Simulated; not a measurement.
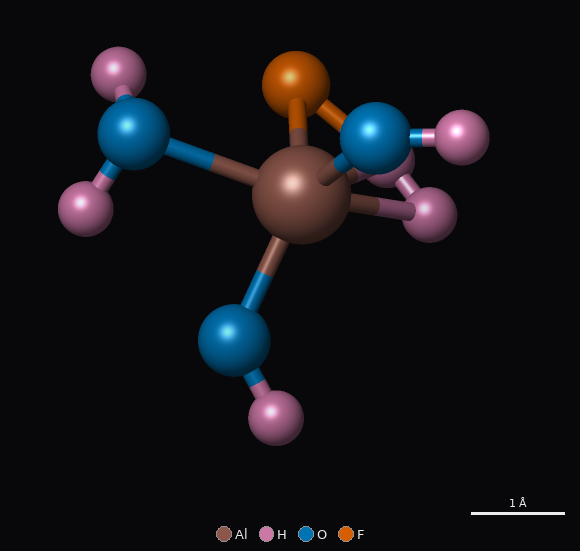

AlH6O3F (started from a transition state, displaced along its imaginary mode), before the relaxation. A ball-and-stick model, seen face on.

Theory: RKS PBE0-D4/def2-TZVP.

Input file:
```yaml
crystal:
  periodic: [false, false, false]
  atoms:
    - {symbol: Al, position_ang: [-0.223477, -0.132403, 0.031532]}
    - {symbol: H, position_ang: [-0.034965, -1.622120, -1.019357]}
    - {symbol: O, position_ang: [-0.570858, 1.041080, -1.193184]}
    - {symbol: O, position_ang: [-1.336749, -0.658472, 1.218561]}
    - {symbol: H, position_ang: [1.609392, 1.019607, 1.066450]}
    - {symbol: O, position_ang: [0.691942, 1.311236, 0.946245]}
    - {symbol: H, position_ang: [0.651866, -1.508122, -0.643639]}
    - {symbol: F, position_ang: [1.501854, -0.938742, 0.114705]}
    - {symbol: H, position_ang: [-1.128602, 0.925699, -1.956434]}
    - {symbol: H, position_ang: [-1.834128, -1.443906, 1.174771]}
    - {symbol: H, position_ang: [0.673825, 2.006142, 0.260248]}
basis:
  gaussian: {orbitals: def2-TZVP}
hamiltonian: {xc: pbe0, dispersion: d4}
relax: {f_tol: 0.005, max_steps: 200}
```

Launched with:
```bash
dft run in.yaml --threads 8 --pin off --events-out ev --progress --plain --max-ram 19148MiB
```

Q: Predict the outcome.

A: H7 moves most after the best rigid fit: 1.49 Å. Largest moves by element: H 1.49 Å, O 0.43 Å, F 0.41 Å, Al 0.38 Å. Some distances before and after: H7–F8 1.273 → 3.090 Å, Al1–H7 1.765 → 3.040 Å, Al1–H2 1.833 → 2.951 Å, Al1–F8 1.906 → 1.671 Å. Bonds break, among them: Al1–H2 (1.83 → 2.95 Å), Al1–H7 (1.76 → 3.04 Å). Among the angles between lasting bonds that change: O6–Al1–F8 82.4° → 94.1°, O4–Al1–O6 102.1° → 110.8°, O3–Al1–O4 124.7° → 117.6°. Among other motions, groups turn about Al1–O4 by about 75°, Al1–O3 by about 25°. Over 38 accepted moves (45 points after the start) the energy falls by 1.455 eV. Largest force component: 1.7 eV/Å at the start, 0.0014 eV/Å at the end. The line search rejected the trial steps at points 8, 11, 30, 31, 33, 35, 36 of the run, counted from 0. The forces were under the threshold at step 32 (counted from 0), but the run went on from there. Cost: 60 s on 8 threads of Arm Neoverse V2 (shared host).

The structure at the end:

```xyz
11

Al    0.0577    0.0354    0.2149
H    -0.6570   -2.3181   -1.4155
O    -0.1509    0.9712   -1.2078
O    -1.3297   -0.6535    0.9164
H     1.5175    1.6101    1.4351
O     0.5899    1.6621    1.1748
H     0.0180   -2.2950   -1.7363
F     1.5178   -0.7358    0.4702
H    -0.8011    0.7628   -1.8741
H    -1.2720   -1.3733    1.5409
H     0.5099    2.3341    0.4812
```

The end point in the same view:

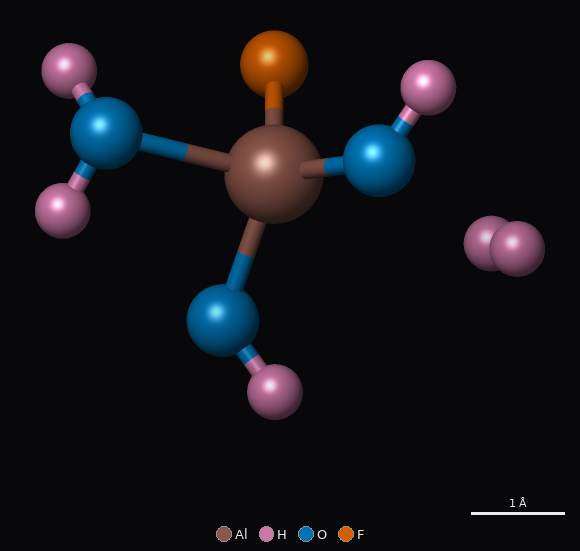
